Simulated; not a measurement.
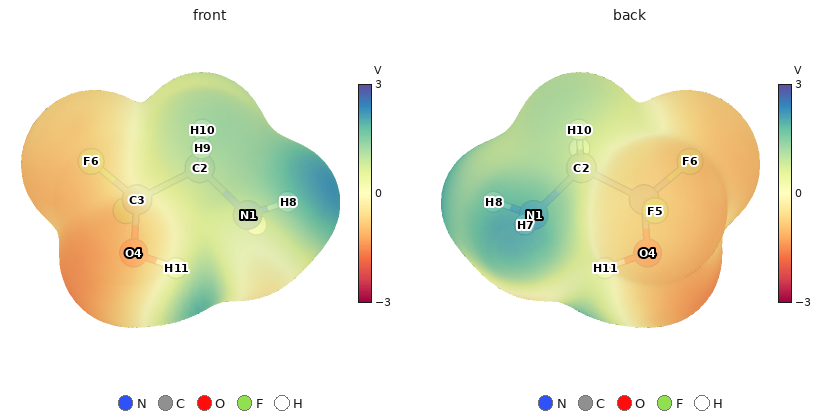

*C2H5F2NO (SMILES NCC(O)(F)F). The electrostatic potential painted on the density surface at 0.002 e/bohr³, seen from the front and from behind; the colour scale runs from red (negative) to blue (positive).*

Geometry: PBE0-D4/def2-TZVP.

These are results of an electronic-structure code, RKS PBE0-D4/def2-TZVPP, not measurements.

| atom | x (Å) | y (Å) | z (Å) |
| --- | --- | --- | --- |
| N | 0.3810 | -1.2126 | -0.4723 |
| C | 0.6090 | -0.0558 | 0.3749 |
| C | -0.5173 | 0.9360 | 0.1265 |
| O | -1.7257 | 0.3456 | 0.0818 |
| F | -0.2692 | 1.5961 | -1.0513 |
| F | -0.5251 | 1.8876 | 1.0788 |
| H | 0.7106 | -1.0513 | -1.4152 |
| H | 0.8409 | -2.0371 | -0.1149 |
| H | 0.5404 | -0.3597 | 1.4205 |
| H | 1.5659 | 0.4543 | 0.2238 |
| H | -1.5450 | -0.5601 | -0.2321 |

Q: Which sites attract a positive test charge, and which a negative one?

A: A positive charge is drawn to the negative regions and a negative charge to the positive ones. The most negative region (about −1.5 V) lies over O4, the most positive (about +2.2 V) over H8. O4 is a likely acceptor of a hydrogen bond.

Timing: the PBE0-D4/def2-TZVPP single point behind this (11 atoms in its input) took 2.9 s of wall time on 4 threads of Arm Neoverse V1. The command was `dft run in.yaml --threads 4 --pin off --events-out ev --progress --plain --max-ram 10444MiB`. The host was shared, so the time is rough. The program was a development build.
